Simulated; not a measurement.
**C$_{2}$H$_{8}$OSi: geometry relaxation (part 2 of 2)**

Continued. System: C$_{2}$H$_{8}$OSi. Method: RKS PBE0-D4/def2-TZVP. The geometry is a transition state displaced along its imaginary mode. The reaction was set up to form O2–H5 and to break O2–C3 and C4–H5 (atoms counted from 1 in the order of the input); sticks are drawn by distance alone.

Geometry of the input (Å):
```
Si 0.3173  0.7820  1.8121
O  0.7351  0.0630  0.4021
C  -0.1890  -1.0247  -0.6142
C  -0.2254  -0.1273  -1.7872
H  0.2845  0.4901  -1.1678
H  -1.1554  1.0396  1.8610
H  1.0018  2.1053  2.0043
H  0.6756  -0.1077  2.9341
H  0.4946  -1.8782  -0.6390
H  -1.1133  -1.1873  -0.0652
H  0.3847  -0.4229  -2.6633
H  -1.2105  0.2681  -2.0768
```

### Output, continued
```
Atom 10 at     0.953229    -0.407567    -2.139399 Å, force     0.000050    -0.000040    -0.000077 eV/Å
Atom 11 at    -0.694221    -0.968931    -2.478540 Å, force     0.000194     0.000256     0.000030 eV/Å
Dipole moment:    -0.140400    -0.166057    -0.081387 e Å
```

### Trajectory as extended XYZ (Å, eV, eV/Å), 9 of the 29 frames kept, from step=1 to step=29
```
12
Properties=species:S:1:pos:R:3:forces:R:3 step=1 energy=-12121.59514
Si    0.3173    0.7820    1.8121   -0.2994  -0.2306  -0.0951
O     0.7351    0.0630    0.4021   -0.9997  -1.9688  -0.6913
C    -0.1890   -1.0247   -0.6142    1.3770   0.8905   2.0765
C    -0.2254   -0.1273   -1.7872   -1.6100  -2.1261  -2.4276
H     0.2845    0.4901   -1.1678    1.7903   3.9284   0.0845
H    -1.1554    1.0396    1.8610    0.0024  -0.0091   0.0383
H     1.0018    2.1053    2.0043    0.0100  -0.2869  -0.2209
H     0.6756   -0.1077    2.9341    0.0097  -0.0308   0.3406
H     0.4946   -1.8782   -0.6390   -0.3108   0.1982   0.1112
H    -1.1133   -1.1873   -0.0652    0.0964  -0.0974   0.0275
H     0.3847   -0.4229   -2.6633   -0.4336   0.0045   0.5764
H    -1.2105    0.2681   -2.0768    0.3675  -0.2718   0.1800
12
Properties=species:S:1:pos:R:3:forces:R:3 step=5 energy=-12123.46267
Si    0.2782    0.6411    1.8429    0.1195   0.2493   0.2177
O     0.8252   -0.0488    0.4655   -0.2221   0.0884  -0.4478
C    -0.0265   -0.7579   -0.4235    0.0367  -0.5644   0.1432
C    -0.1919   -0.0848   -1.7843    0.2652   0.4401   0.0732
H     0.3316    0.8815   -1.7714   -0.0956  -0.2031  -0.0031
H    -1.1982    0.8538    1.7595    0.0671  -0.0262   0.0166
H     0.9795    1.9464    1.9909   -0.0685  -0.0652   0.0528
H     0.5868   -0.2063    3.0301   -0.0604   0.0202  -0.0277
H     0.4218   -1.7511   -0.5374   -0.0630   0.0266  -0.0906
H    -1.0056   -0.9233    0.0512    0.0580   0.1039  -0.0948
H     0.2364   -0.6721   -2.6016   -0.0428  -0.0015   0.1262
H    -1.2374    0.1213   -2.0223    0.0058  -0.0681   0.0342
12
Properties=species:S:1:pos:R:3:forces:R:3 step=8 energy=-12123.49765
Si    0.2899    0.6635    1.8998    0.0664  -0.0939  -0.2436
O     0.7081    0.2378    0.3573   -0.1063  -0.0722   0.2519
C    -0.0450   -0.6811   -0.4271    0.0126   0.0879  -0.0948
C    -0.1908   -0.1517   -1.8604    0.0054  -0.1500   0.1231
H     0.2683    0.8345   -1.9079    0.0262   0.0529  -0.0396
H    -1.1774    0.9406    1.9369    0.0603  -0.0087   0.0599
H     1.0677    1.8888    2.2344   -0.0622  -0.1294  -0.0459
H     0.5893   -0.4037    2.9140   -0.0317   0.1234  -0.1939
H     0.4597   -1.6568   -0.4146   -0.0010   0.1527   0.0091
H    -1.0344   -0.8318    0.0232   -0.0120   0.0118  -0.0108
H     0.3030   -0.7915   -2.5986   -0.0201   0.0495   0.1266
H    -1.2382   -0.0484   -2.1572    0.0623  -0.0239   0.0581
12
Properties=species:S:1:pos:R:3:forces:R:3 step=11 energy=-12123.53946
Si    0.3104    0.6552    1.9012    0.0545  -0.0091   0.0069
O     0.6552    0.3115    0.3335   -0.0034   0.0364   0.0104
C    -0.1045   -0.6183   -0.4185   -0.0013  -0.0047  -0.0784
C    -0.1744   -0.1794   -1.8772   -0.0220  -0.0018  -0.0350
H     0.0847    0.8814   -1.9429   -0.0697  -0.0954   0.0039
H    -1.1347    0.9892    2.0520    0.0080  -0.0092  -0.0026
H     1.1551    1.8118    2.2772    0.0010   0.0119  -0.0022
H     0.6144   -0.4940    2.7992   -0.0178  -0.0106   0.0056
H     0.3690   -1.6024   -0.3317   -0.0548  -0.0263   0.0007
H    -1.1154   -0.7080    0.0020    0.0023   0.0442  -0.0138
H     0.5224   -0.7395   -2.5080   -0.0311   0.0989   0.0693
H    -1.1822   -0.3075   -2.2870    0.1342  -0.0342   0.0352
12
Properties=species:S:1:pos:R:3:forces:R:3 step=15 energy=-12123.66862
Si    0.3974    0.6155    1.9188   -0.0196  -0.0077   0.0320
O     0.5762    0.3568    0.3088   -0.0010   0.0061  -0.0181
C    -0.2627   -0.5171   -0.4243    0.0370   0.0223  -0.0013
C    -0.1384   -0.2092   -1.8955   -0.0235  -0.0156  -0.0001
H    -0.4111    0.8294   -2.0929   -0.0079  -0.0065   0.0075
H    -1.0048    1.0200    2.2223    0.0001   0.0070   0.0084
H     1.3400    1.6970    2.2888    0.0009  -0.0117  -0.0148
H     0.6970   -0.6117    2.7094    0.0067  -0.0023  -0.0025
H     0.0273   -1.5564   -0.2229   -0.0009  -0.0003  -0.0079
H    -1.3063   -0.4020   -0.1005   -0.0071   0.0189   0.0005
H     0.8862   -0.3650   -2.2381    0.0070   0.0001   0.0124
H    -0.8008   -0.8573   -2.4741    0.0082  -0.0103  -0.0163
12
Properties=species:S:1:pos:R:3:forces:R:3 step=19 energy=-12123.67106
Si    0.4019    0.6100    1.9285   -0.0134  -0.0311  -0.0645
O     0.5006    0.4515    0.2938   -0.0151   0.0025   0.0902
C    -0.3025   -0.4657   -0.4260   -0.0314  -0.0267  -0.0256
C    -0.1246   -0.2332   -1.9069    0.0032   0.0041  -0.0337
H    -0.4532    0.7748   -2.1787    0.0471  -0.0874   0.0133
H    -0.9775    1.0066    2.3387    0.0390  -0.0169  -0.0121
H     1.3736    1.6607    2.3090   -0.0022  -0.0025  -0.0022
H     0.7349   -0.6722    2.6181   -0.0126   0.0443  -0.0318
H    -0.0146   -1.4937   -0.1648   -0.0079   0.0304  -0.0037
H    -1.3585   -0.3398   -0.1466    0.0193  -0.0129  -0.0099
H     0.9292   -0.3408   -2.1806   -0.0778   0.0191  -0.0001
H    -0.7093   -0.9582   -2.4847    0.0518   0.0771   0.0801
12
Properties=species:S:1:pos:R:3:forces:R:3 step=22 energy=-12123.67274
Si    0.4010    0.6098    1.9285    0.0079  -0.0022   0.0147
O     0.4634    0.4779    0.2940    0.0032   0.0061  -0.0123
C    -0.3197   -0.4539   -0.4277   -0.0058  -0.0041   0.0049
C    -0.1139   -0.2398   -1.9058    0.0036   0.0043   0.0032
H    -0.4139    0.7700   -2.1915   -0.0036   0.0067  -0.0005
H    -0.9718    0.9742    2.3811    0.0040  -0.0057  -0.0006
H     1.3638    1.6707    2.3029   -0.0032   0.0056   0.0002
H     0.7750   -0.6755    2.5845   -0.0060   0.0003  -0.0005
H    -0.0315   -1.4759   -0.1469   -0.0032   0.0012  -0.0004
H    -1.3810   -0.3312   -0.1706    0.0046   0.0013  -0.0025
H     0.9370   -0.3723   -2.1691    0.0061  -0.0031   0.0030
H    -0.7085   -0.9540   -2.4796   -0.0075  -0.0106  -0.0091
12
Properties=species:S:1:pos:R:3:forces:R:3 step=25 energy=-12123.67301
Si    0.4067    0.6049    1.9302   -0.0079  -0.0079   0.0024
O     0.4175    0.5203    0.2903    0.0030  -0.0017   0.0106
C    -0.3498   -0.4262   -0.4298   -0.0077  -0.0069   0.0024
C    -0.0998   -0.2529   -1.9069    0.0070   0.0156   0.0144
H    -0.3777    0.7537   -2.2258    0.0001  -0.0057   0.0022
H    -0.9600    0.9123    2.4430    0.0207  -0.0089  -0.0109
H     1.3473    1.6865    2.3023   -0.0023   0.0018  -0.0005
H     0.8431   -0.6874    2.5338   -0.0093   0.0156  -0.0101
H    -0.0781   -1.4433   -0.1146   -0.0059   0.0098  -0.0056
H    -1.4169   -0.2883   -0.2063    0.0122  -0.0027  -0.0032
H     0.9563   -0.4062   -2.1375   -0.0036   0.0000   0.0051
H    -0.6884   -0.9734   -2.4790   -0.0061  -0.0088  -0.0066
12
Properties=species:S:1:pos:R:3:forces:R:3 step=29 energy=-12123.67313
Si    0.4084    0.6039    1.9292   -0.0004   0.0003  -0.0006
O     0.4304    0.5108    0.2904    0.0002   0.0000  -0.0001
C    -0.3472   -0.4280   -0.4289    0.0001   0.0007   0.0001
C    -0.1017   -0.2514   -1.9060   -0.0002  -0.0007  -0.0006
H    -0.3774    0.7567   -2.2214    0.0000   0.0000   0.0001
H    -0.9633    0.9056    2.4280   -0.0006   0.0001   0.0004
H     1.3404    1.6923    2.3029    0.0002  -0.0004   0.0001
H     0.8449   -0.6825    2.5425    0.0007  -0.0001   0.0005
H    -0.0817   -1.4477   -0.1185    0.0001  -0.0002   0.0000
H    -1.4119   -0.2833   -0.2004   -0.0003   0.0001   0.0002
H     0.9532   -0.4076   -2.1394    0.0001   0.0000  -0.0001
H    -0.6942   -0.9689   -2.4785    0.0002   0.0003   0.0000
```

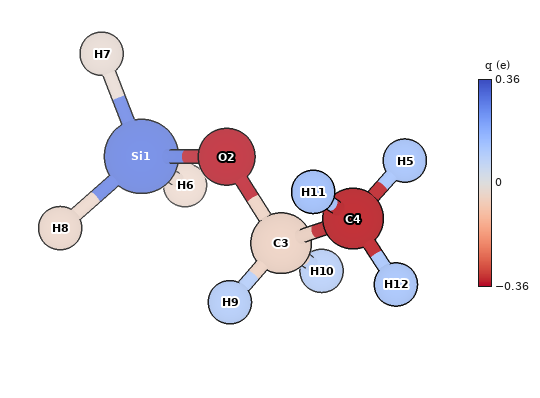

Fig. 1: Mulliken charges, as the colour of each atom (ball-and-stick view, seen at a tilt; atoms are numbered from 1 in the order of the input). By element: Si +0.29, O −0.34, C −0.34 to −0.05 and H −0.04 to +0.12 e.

### Results in brief

- outcome: converged
- total energy: −12123.6732 eV
- mean-field energy: −12123.5065 eV
- dispersion energy: −0.1667 eV
- SCF solution under orbital rotations: stable
- largest force (length of the vector) at the end: 0.001 eV/Å
- dipole moment: 1.12 D
- wall time: 73 s (CPU time 4.5 min)
- peak memory: 0.41 GiB

Hardware used: 4 threads of Arm Neoverse V1. The host was shared with other jobs. The program was a development build.
